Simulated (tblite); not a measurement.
C2H10BNOSi: geometry relaxation (part 1 of 3)

C2H10BNOSi, SMILES CN(C)BO[SiH3], computed with GFN2-xTB geometry optimisation, gas phase (tblite 0.8.0).

It belongs to a series of runs on one base structure; here: H on B replaced by OSiH3.

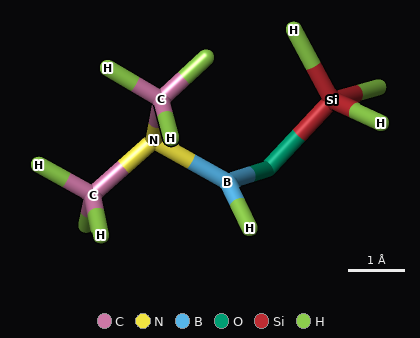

Figure 1. The starting structure (stick view, seen at a tilt). Bond lengths as drawn: B–H 1.20 Å, B–N 1.54 Å, B–O 1.45 Å, C–H 1.10 to 1.12 Å, C–N 1.46 to 1.48 Å, H–Si 1.47 Å and O–Si 1.71 Å.

### Input file
```
{"job": {"kind": "relax", "xc": "GFN2-xTB", "basis": "xTB"}, "charge": 0, "multiplicity": 1}
C     -2.060100    -0.230600    -0.785100
N     -0.760000     0.298900    -0.393100
C     -0.852500     0.992100     0.906900
B      0.244200    -0.858400    -0.267700
O      1.393000    -0.942900    -1.153600
Si     2.686100    -0.174400    -0.333500
H     -1.995800    -0.737200    -1.772700
H     -2.470000    -0.935100    -0.025900
H     -2.783100     0.607200    -0.906200
H     -1.566200     1.852500     0.815200
H      0.122300     1.412500     1.198000
H     -1.232600     0.317800     1.712400
H      0.039100    -1.744100     0.517200
H      2.920500    -0.815700     0.972600
H      3.913400    -0.290900    -1.131300
H      2.394000     1.257300    -0.133100
```

The first line tells a small driver script what to run in tblite; the rest is the geometry in Å.

Run on 1 CPU thread, shared host.

Launch command:
```bash
OMP_NUM_THREADS=1 python <driver script> task.json out
```

### The program's output
```
step      E/eV     max force
  0    -527.95605    3.564
  1    -528.22732    2.312
  2    -528.38097    1.555
  3    -528.43114    0.851
  4    -528.49100    0.556
  5    -528.51504    0.604
  6    -528.58453    0.607
  7    -528.61211    0.495
  8    -528.64445    0.455
  9    -528.67349    0.475
 10    -528.71401    0.585
 11    -528.75915    0.621
 12    -528.81895    0.669
 13    -528.89771    0.863
 14    -528.99498    0.881
 15    -529.09894    0.827
 16    -529.20375    0.612
 17    -529.26278    0.740
 18    -529.21542    1.182
 19    -529.33596    0.604
 20    -529.37153    0.582
 21    -529.45608    0.538
 22    -529.49916    0.498
 23    -529.54280    0.601
 24    -529.58805    0.558
 25    -529.61659    0.398
 26    -529.65690    0.374
 27    -529.66986    0.310
 28    -529.68685    0.325
 29    -529.70093    0.279
 30    -529.71360    0.273
 31    -529.72381    0.224
 32    -529.73117    0.174
 33    -529.73619    0.193
 34    -529.74050    0.226
 35    -529.74530    0.188
 36    -529.75022    0.155
 37    -529.75455    0.159
 38    -529.75872    0.175
 39    -529.76326    0.240
 40    -529.76764    0.204
 41    -529.77131    0.175
 42    -529.77471    0.173
 43    -529.77891    0.221
 44    -529.78454    0.322
 45    -529.79110    0.291
 46    -529.79672    0.163
 47    -529.80118    0.149
 48    -529.80570    0.196
 49    -529.81226    0.259
 50    -529.81944    0.204
 51    -529.82506    0.184
 52    -529.82859    0.147
 53    -529.83187    0.217
 54    -529.83541    0.186
 55    -529.83954    0.165
 56    -529.84267    0.151
 57    -529.84514    0.138
 58    -529.84870    0.163
 59    -529.85266    0.158
 60    -529.85601    0.141
 61    -529.85788    0.111
 62    -529.85904    0.087
 63    -529.86001    0.091
 64    -529.86085    0.085
 65    -529.86144    0.063
 66    -529.86179    0.048
 67    -529.86204    0.038
 68    -529.86232    0.041
 69    -529.86256    0.043
 70    -529.86275    0.042
 71    -529.86295    0.039
 72    -529.86320    0.037
 73    -529.86346    0.036
 74    -529.86365    0.030
 75    -529.86376    0.022
 76    -529.86383    0.022
 77    -529.86388    0.019
 78    -529.86392    0.016
 79    -529.86396    0.016
 80    -529.86400    0.018
 81    -529.86406    0.020
 82    -529.86414    0.022
 83    -529.86422    0.022
 84    -529.86430    0.021
 85    -529.86438    0.021
 86    -529.86450    0.032
 87    -529.86466    0.038
 88    -529.86487    0.029
 89    -529.86508    0.032
 90    -529.86529    0.037
 91    -529.86551    0.033
 92    -529.86576    0.037
 93    -529.86599    0.027
 94    -529.86617    0.028
 95    -529.86631    0.031
 96    -529.86645    0.027
 97    -529.86664    0.027
 98    -529.86682    0.034
 99    -529.86698    0.032
100    -529.86716    0.026
101    -529.86732    0.023
102    -529.86740    0.034
103    -529.86748    0.017
104    -529.86751    0.015
105    -529.86755    0.011
106    -529.86758    0.010
107    -529.86762    0.011
108    -529.86764    0.015
109    -529.86768    0.018
110    -529.86773    0.019
111    -529.86780    0.022
112    -529.86788    0.020
113    -529.86795    0.019
114    -529.86799    0.018
115    -529.86805    0.021
116    -529.86816    0.027
117    -529.86834    0.035
118    -529.86854    0.036
119    -529.86867    0.024
120    -529.86875    0.027
121    -529.86884    0.029
122    -529.86901    0.033
123    -529.86926    0.039
124    -529.86952    0.039
125    -529.86972    0.032
126    -529.86987    0.034
127    -529.87005    0.053
128    -529.87035    0.065
129    -529.87080    0.066
130    -529.87113    0.038
131    -529.87131    0.032
132    -529.87139    0.023
133    -529.87147    0.024
134    -529.87151    0.017
135    -529.87154    0.009
```

### Trajectory as extended XYZ (Å, eV, eV/Å), 30 of the 136 frames kept, from step=0 to step=135
```
16
Properties=species:S:1:pos:R:3:forces:R:3 step=0 energy=-527.95605
C    -2.0601   -0.2306   -0.7851   -0.4850   0.1950  -0.3530
N    -0.7600    0.2989   -0.3931    0.8920  -1.0350   0.7440
C    -0.8525    0.9921    0.9069   -0.5100   0.3300  -0.2050
B     0.2442   -0.8584   -0.2677    0.7410   0.2830  -1.9510
O     1.3930   -0.9429   -1.1536   -0.6980   1.3220   3.2350
Si    2.6861   -0.1744   -0.3335   -0.6260  -0.4290  -0.8440
H    -1.9958   -0.7372   -1.7727    0.1230   0.2260   0.7190
H    -2.4700   -0.9351   -0.0259    0.0840   0.1830  -0.3780
H    -2.7831    0.6072   -0.9062    0.4460  -0.3780   0.1640
H    -1.5662    1.8525    0.8152    0.4710  -0.6990  -0.0340
H     0.1223    1.4125    1.1980   -0.3190  -0.3380  -0.1660
H    -1.2326    0.3178    1.7124    0.2460   0.3550  -0.3050
H     0.0391   -1.7441    0.5172    0.1820   0.3630  -0.3730
H     2.9205   -0.8157    0.9726   -0.0940   0.0420  -0.0980
H     3.9134   -0.2909   -1.1313   -0.4220  -0.2090  -0.1420
H     2.3940    1.2573   -0.1331   -0.0320  -0.2100  -0.0120
16
Properties=species:S:1:pos:R:3:forces:R:3 step=5 energy=-528.51504
C    -2.0543   -0.2242   -0.7797   -0.3080  -0.0710  -0.1070
N    -0.7523    0.2526   -0.3710   -0.0300   0.1260  -0.0860
C    -0.8537    0.9754    0.8854   -0.0710   0.1160   0.1030
B     0.2053   -0.8593   -0.3121    0.5110   0.1590  -0.0740
O     1.3786   -0.8339   -0.9597   -0.1270   0.2020   0.1740
Si    2.7085   -0.1578   -0.3298    0.0290   0.0660   0.0640
H    -1.9761   -0.7313   -1.7376    0.0630  -0.0230  -0.0780
H    -2.4771   -0.9305   -0.0536   -0.1340  -0.1020   0.0800
H    -2.7484    0.6080   -0.8903    0.0140   0.1320   0.0160
H    -1.5509    1.8103    0.7845   -0.0130  -0.0370  -0.1680
H     0.1091    1.3817    1.1803    0.1620  -0.0560  -0.0940
H    -1.2186    0.3394    1.7041   -0.0220  -0.0900   0.0820
H     0.0492   -1.7249    0.4586   -0.2860  -0.5240   0.0940
H     2.9146   -0.8067    0.9547    0.1750  -0.0700   0.2930
H     3.8639   -0.3316   -1.1783   -0.0370  -0.2220  -0.3790
H     2.3946    1.2418   -0.1353    0.0740   0.3940   0.0810
16
Properties=species:S:1:pos:R:3:forces:R:3 step=9 energy=-528.67349
C    -2.0908   -0.2335   -0.7831    0.1950   0.0130   0.0970
N    -0.7781    0.2279   -0.3687   -0.0700  -0.2080   0.1840
C    -0.8550    0.9678    0.8806    0.0280  -0.0690  -0.1250
B     0.2118   -0.8528   -0.2698   -0.3370  -0.3020   0.1440
O     1.3957   -0.7045   -0.8181    0.1250  -0.2080  -0.0710
Si    2.7850   -0.0963   -0.2837    0.0800   0.1080   0.1920
H    -1.9578   -0.7340   -1.7409   -0.2530   0.0650  -0.0080
H    -2.5260   -0.9479   -0.0614   -0.0850   0.1250  -0.1190
H    -2.7339    0.6446   -0.8803   -0.1110  -0.2020  -0.0960
H    -1.5525    1.7885    0.7201    0.0400   0.1610   0.1950
H     0.1364    1.3430    1.1367   -0.1220   0.0680  -0.0270
H    -1.2133    0.3377    1.7151   -0.0170   0.1290  -0.0570
H    -0.0246   -1.8308    0.3891   -0.0180   0.0600  -0.3400
H     2.9738   -0.8030    1.0086    0.2900   0.3000  -0.1850
H     3.7801   -0.4281   -1.3120   -0.1990   0.0650   0.1520
H     2.4414    1.3302   -0.1123    0.4510  -0.1030   0.0650
16
Properties=species:S:1:pos:R:3:forces:R:3 step=14 energy=-528.99498
C    -2.1356   -0.2641   -0.7744   -0.6580  -0.1790  -0.1980
N    -0.8338    0.0607   -0.2708   -0.1830   0.3690  -0.2800
C    -0.8665    0.9712    0.8431   -0.0310   0.1690   0.3220
B     0.1715   -0.9722   -0.2216    0.3180   0.5370  -0.3210
O     1.4350   -0.6181   -0.4786   -0.4120  -0.3100   0.7140
Si    2.8969    0.0102   -0.2017   -0.5510  -0.3720  -0.4350
H    -2.0816   -0.7094   -1.7607    0.3160  -0.3350  -0.1050
H    -2.6950   -0.9322   -0.1236   -0.1440  -0.4030   0.2730
H    -2.7743    0.6017   -0.9177    0.1590   0.5580   0.2080
H    -1.5157    1.8429    0.7204   -0.0250  -0.1430  -0.4200
H     0.1325    1.3289    1.0403    0.3250   0.0660   0.0940
H    -1.2257    0.4274    1.7240   -0.0550   0.1110   0.3260
H    -0.1816   -2.0677    0.0369    0.3020  -0.2460  -0.4040
H     3.3172   -0.6056    1.0457    0.2730  -0.0380   0.1910
H     3.4994   -0.5346   -1.4239    0.3120   0.3170   0.1740
H     2.8496    1.4699   -0.0173    0.0540  -0.1000  -0.1380
16
Properties=species:S:1:pos:R:3:forces:R:3 step=19 energy=-529.33596
C    -2.2285   -0.2891   -0.7756    0.3340   0.0550   0.1830
N    -0.9062    0.0180   -0.2482   -0.1150  -0.2860   0.4510
C    -0.8672    0.9774    0.8490   -0.0720  -0.0140  -0.2010
B     0.1097   -0.9756   -0.2608    0.2220  -0.2130   0.2460
O     1.3844   -0.6168   -0.0949    0.0310   0.0030   0.0170
Si    2.8588   -0.0045   -0.1782    0.4070  -0.0790   0.2930
H    -2.0903   -0.7585   -1.7545   -0.1520   0.1050   0.1880
H    -2.8005   -0.9808   -0.1320    0.0660   0.2900  -0.1140
H    -2.7543    0.6618   -0.8909   -0.1950  -0.2130  -0.0390
H    -1.4967    1.8365    0.6316   -0.0610   0.1510  -0.1180
H     0.1564    1.3188    1.0103   -0.1110  -0.1000  -0.0770
H    -1.2327    0.5204    1.7833    0.0370   0.0580  -0.1300
H    -0.1488   -2.1468   -0.2877    0.0760   0.3830  -0.4610
H     3.5356   -0.4905    1.0338   -0.0360  -0.2150  -0.0910
H     3.4128   -0.5154   -1.4409   -0.0490   0.1460   0.1400
H     3.0598    1.4541   -0.0243   -0.3820  -0.0720  -0.2890
16
Properties=species:S:1:pos:R:3:forces:R:3 step=23 energy=-529.54280
C    -2.2339   -0.2846   -0.7370   -0.0240  -0.3190   0.0480
N    -0.9454   -0.1033   -0.1104    0.1950   0.2960  -0.2650
C    -0.8897    0.9915    0.8259    0.0450  -0.0460   0.2350
B     0.1490   -0.9671   -0.2344    0.0150  -0.1660   0.0540
O     1.3780   -0.5739    0.2136    0.0910  -0.1280  -0.5060
Si    2.8751   -0.0606   -0.1146   -0.2770   0.1560   0.3330
H    -2.0964   -0.7752   -1.6952   -0.0150   0.1200  -0.2110
H    -2.8513   -0.9527   -0.1441   -0.3540  -0.0750   0.2780
H    -2.7705    0.6668   -0.8649    0.3240  -0.2420  -0.0140
H    -1.5009    1.8441    0.5031    0.2120  -0.1840   0.1150
H     0.1480    1.2732    0.9651    0.0800   0.2790  -0.1080
H    -1.2271    0.6065    1.7922   -0.3160   0.3270   0.1730
H    -0.0733   -2.0703   -0.6480    0.3890   0.4450  -0.1080
H     3.6463   -0.5340    1.0326   -0.0050  -0.1390  -0.0470
H     3.3732   -0.4651   -1.4268   -0.0720  -0.2460  -0.0280
H     3.0114    1.4134   -0.1370   -0.2900  -0.0780   0.0500
16
Properties=species:S:1:pos:R:3:forces:R:3 step=28 energy=-529.68685
C    -2.2255   -0.3272   -0.7049   -0.0250   0.0840  -0.0040
N    -0.9304   -0.1037   -0.0923   -0.1290  -0.1010   0.1250
C    -0.8852    0.9976    0.8458   -0.0540   0.0420  -0.0610
B     0.1624   -0.9630   -0.2387    0.2230   0.1680  -0.1660
O     1.3904   -0.6019    0.2111   -0.1260  -0.0840  -0.0900
Si    2.8735   -0.0703   -0.0740    0.0130   0.0140  -0.1810
H    -2.0977   -0.7711   -1.6918    0.0150  -0.2100   0.1580
H    -2.8951   -0.9484   -0.0956    0.1800  -0.0380  -0.0390
H    -2.7275    0.6286   -0.8583    0.0070   0.1250   0.0400
H    -1.4769    1.8392    0.4824   -0.0070   0.0490  -0.0360
H     0.1494    1.3149    0.9519   -0.0210  -0.0080   0.1350
H    -1.2828    0.6933    1.8233    0.0650   0.0670  -0.0640
H     0.0262   -1.9840   -0.8044    0.0260  -0.0170  -0.1110
H     3.6567   -0.6141    1.0375   -0.0570   0.0910  -0.0620
H     3.3866   -0.4805   -1.3945   -0.0560  -0.1690   0.1360
H     2.8683    1.3995   -0.1773   -0.0550  -0.0140   0.2190
16
Properties=species:S:1:pos:R:3:forces:R:3 step=33 energy=-529.73619
C    -2.2241   -0.3315   -0.6877    0.0590  -0.0470   0.0620
N    -0.9333   -0.1221   -0.0628    0.0580   0.1010  -0.0560
C    -0.8879    1.0081    0.8455    0.0250  -0.0060   0.0050
B     0.1780   -0.9382   -0.2986   -0.0900  -0.0760   0.0520
O     1.3875   -0.6196    0.2041    0.0440   0.0670  -0.0510
Si    2.8620   -0.0705   -0.0826    0.0130  -0.0910  -0.0120
H    -2.0946   -0.8251   -1.6496    0.0210   0.0070   0.0300
H    -2.8808   -0.9592   -0.0771   -0.0260   0.0790   0.0910
H    -2.7043    0.6376   -0.8480   -0.0470  -0.1110  -0.0380
H    -1.4654    1.8501    0.4595   -0.0010   0.0100  -0.1210
H     0.1421    1.3292    0.9801    0.0400  -0.0710  -0.0010
H    -1.2971    0.7522    1.8274   -0.0410  -0.0940   0.0180
H     0.0727   -1.9394   -0.9175   -0.0870   0.1510  -0.0820
H     3.6501   -0.6089    1.0208    0.0080   0.0500   0.0680
H     3.3789   -0.5494   -1.3698   -0.0110   0.0040  -0.0080
H     2.8087    1.3958   -0.1238    0.0360   0.0260   0.0420
16
Properties=species:S:1:pos:R:3:forces:R:3 step=37 energy=-529.75455
C    -2.2163   -0.3421   -0.6691   -0.0980   0.0110  -0.0290
N    -0.9242   -0.1106   -0.0630   -0.0870  -0.0670  -0.0200
C    -0.8873    1.0167    0.8472    0.0110  -0.0650  -0.0600
B     0.1747   -0.9361   -0.3092    0.0450   0.1070  -0.0690
O     1.3869   -0.6174    0.1859   -0.0180  -0.0490   0.0210
Si    2.8652   -0.0777   -0.0841    0.0270   0.0390   0.0420
H    -2.0908   -0.8516   -1.6224    0.0120  -0.0600   0.0420
H    -2.8813   -0.9446   -0.0425    0.0510  -0.0060   0.1090
H    -2.7094    0.6132   -0.8554   -0.0290   0.0410  -0.0410
H    -1.4546    1.8540    0.4234    0.1040  -0.0530   0.1080
H     0.1488    1.3158    0.9927   -0.0350   0.0090   0.0180
H    -1.3122    0.7537    1.8251   -0.0370   0.0410  -0.1190
H     0.0603   -1.8922   -0.9909   -0.0490   0.0610   0.0070
H     3.6555   -0.5847    1.0316    0.0080  -0.0230   0.0750
H     3.3680   -0.5803   -1.3645    0.0400   0.0510  -0.0360
H     2.8090    1.3930   -0.0844    0.0540  -0.0360  -0.0470
16
Properties=species:S:1:pos:R:3:forces:R:3 step=42 energy=-529.77471
C    -2.2321   -0.3566   -0.6445    0.0430   0.0030   0.0240
N    -0.9299   -0.1136   -0.0653    0.0540   0.0800  -0.0480
C    -0.8834    1.0112    0.8384   -0.0360   0.0730   0.0340
B     0.1795   -0.9025   -0.3593   -0.0120  -0.0220  -0.0740
O     1.3871   -0.6456    0.1804    0.0240   0.0520   0.0120
Si    2.8682   -0.0966   -0.0629    0.0580   0.0040  -0.0680
H    -2.0970   -0.9158   -1.5679   -0.1430  -0.0770   0.0590
H    -2.8717   -0.9247    0.0402   -0.0170   0.0270  -0.0460
H    -2.7278    0.5901   -0.8783    0.0290  -0.0380   0.0110
H    -1.4113    1.8602    0.4008   -0.0250   0.0990  -0.0320
H     0.1492    1.2998    1.0163    0.0310  -0.0860   0.0230
H    -1.3548    0.7773    1.7962   -0.0400  -0.0520   0.0640
H     0.0523   -1.7913   -1.1188    0.0260  -0.0840  -0.0200
H     3.6652   -0.5697    1.0627   -0.0480  -0.0880   0.0640
H     3.3821   -0.5823   -1.3497    0.0360   0.0370   0.0410
H     2.8168    1.3691   -0.0682    0.0190   0.0730  -0.0420
16
Properties=species:S:1:pos:R:3:forces:R:3 step=47 energy=-529.80118
C    -2.2361   -0.3681   -0.6192   -0.0570  -0.0240   0.0110
N    -0.9166   -0.0750   -0.1069   -0.0470  -0.0730  -0.0110
C    -0.8880    1.0216    0.8362    0.0290  -0.0800  -0.0510
B     0.1913   -0.8570   -0.4329   -0.0170  -0.0490   0.0650
O     1.4053   -0.6496    0.1149   -0.0500   0.1350  -0.0390
Si    2.8976   -0.0975   -0.0526   -0.0740   0.0210   0.0510
H    -2.1647   -1.0182   -1.4876    0.0610   0.0350  -0.0220
H    -2.8492   -0.8859    0.1249   -0.0310   0.0820   0.1140
H    -2.7439    0.5549   -0.9080   -0.0110   0.0140  -0.0110
H    -1.3668    1.9057    0.3996    0.0510  -0.0320   0.0520
H     0.1523    1.2453    1.0628   -0.0620   0.0360   0.0680
H    -1.4143    0.7606    1.7637    0.0370   0.0290  -0.0850
H     0.0356   -1.7352   -1.1976    0.0630  -0.0870  -0.0720
H     3.6117   -0.6019    1.1248   -0.0750   0.0130  -0.1050
H     3.4416   -0.5630   -1.3298    0.1190  -0.0160   0.0150
H     2.8367    1.3723   -0.0724    0.0640  -0.0030   0.0220
16
Properties=species:S:1:pos:R:3:forces:R:3 step=51 energy=-529.82506
C    -2.2545   -0.3842   -0.5905   -0.0140   0.0650   0.0580
N    -0.9183   -0.0599   -0.1542    0.0170  -0.0430   0.1140
C    -0.8844    1.0110    0.8165    0.0000  -0.0180   0.0900
B     0.1872   -0.8343   -0.5006    0.0120  -0.0450  -0.1090
O     1.3961   -0.5992    0.0355    0.0070   0.0430  -0.0600
Si    2.9058   -0.0893   -0.0567    0.0250   0.0020   0.0580
H    -2.2121   -1.1088   -1.3991   -0.0090   0.0190   0.0100
H    -2.8289   -0.8132    0.2377   -0.0840   0.0260  -0.0210
H    -2.7611    0.5182   -0.9388   -0.0780   0.0160  -0.0380
H    -1.3041    1.9356    0.4099    0.0050  -0.0290  -0.1130
H     0.1358    1.1950    1.1363    0.1260  -0.0200  -0.1130
H    -1.4611    0.7444    1.7041   -0.1490  -0.0610   0.0900
H     0.0403   -1.7036   -1.2875    0.0610   0.0140   0.0600
H     3.5301   -0.6239    1.1554   -0.0090  -0.0010  -0.0620
H     3.5365   -0.5569   -1.2949    0.0460  -0.0160   0.0350
H     2.8851    1.3779   -0.0531    0.0440   0.0480   0.0020
16
Properties=species:S:1:pos:R:3:forces:R:3 step=56 energy=-529.84267
C    -2.2708   -0.3786   -0.5712   -0.0370  -0.0630   0.0100
N    -0.9257   -0.0740   -0.1475   -0.0550  -0.0230  -0.0220
C    -0.8827    0.9957    0.8260   -0.0030  -0.0370  -0.0460
B     0.1852   -0.8255   -0.5351   -0.0070   0.0520   0.0270
O     1.3949   -0.5448   -0.0265    0.0840   0.0360  -0.0660
Si    2.9182   -0.0698   -0.0615   -0.0060  -0.0340   0.0670
H    -2.2368   -1.1316   -1.3546   -0.0500  -0.0050   0.0280
H    -2.8501   -0.7667    0.2753   -0.0630   0.0090  -0.0650
H    -2.7815    0.5104   -0.9577    0.0890   0.0010   0.0330
H    -1.2734    1.9247    0.3943   -0.0070  -0.0530   0.0130
H     0.1465    1.1621    1.1406   -0.0950  -0.0650   0.0200
H    -1.5024    0.7261    1.6907    0.1100   0.1030   0.0040
H     0.0597   -1.7150   -1.3001   -0.0260   0.0490   0.0160
H     3.4884   -0.6456    1.1582    0.0090   0.0370  -0.0250
H     3.5967   -0.5581   -1.2658    0.0170   0.0120   0.0050
H     2.9261    1.3998   -0.0451    0.0410  -0.0190   0.0010
16
Properties=species:S:1:pos:R:3:forces:R:3 step=61 energy=-529.85788
C    -2.3018   -0.3976   -0.5377    0.0210  -0.0110  -0.0240
N    -0.9450   -0.1017   -0.1472    0.0200  -0.0400   0.0550
C    -0.8864    0.9710    0.8174    0.0120   0.0240   0.0280
B     0.1860   -0.7890   -0.5973   -0.0170  -0.0530   0.0160
O     1.4087   -0.4729   -0.1402   -0.0960   0.0500  -0.0250
Si    2.9444   -0.0533   -0.0551   -0.0090  -0.0070  -0.0430
H    -2.3052   -1.2039   -1.2629   -0.0180  -0.0540  -0.0500
H    -2.8955   -0.6971    0.3329    0.0090  -0.0270  -0.0050
H    -2.7791    0.4828   -0.9803    0.0280   0.0130  -0.0240
H    -1.2214    1.9117    0.3696   -0.0020   0.0320  -0.0050
H     0.1332    1.0851    1.1702    0.0620   0.0290  -0.0030
H    -1.5348    0.7473    1.6695   -0.0100   0.0070   0.0440
H     0.0603   -1.6740   -1.3682   -0.0210   0.0450   0.0050
H     3.4469   -0.6493    1.1808   -0.0090  -0.0100   0.0530
H     3.6749   -0.5643   -1.2181    0.0240   0.0230  -0.0150
H     3.0072    1.4141   -0.0134    0.0070  -0.0230  -0.0070
```

Timing: the GFN2-xTB geometry optimisation behind this (16 atoms in its input) took 0.66 s of wall time on one thread of Arm Neoverse V2, with a peak memory of 0.18 GiB. The machine was shared with other jobs.
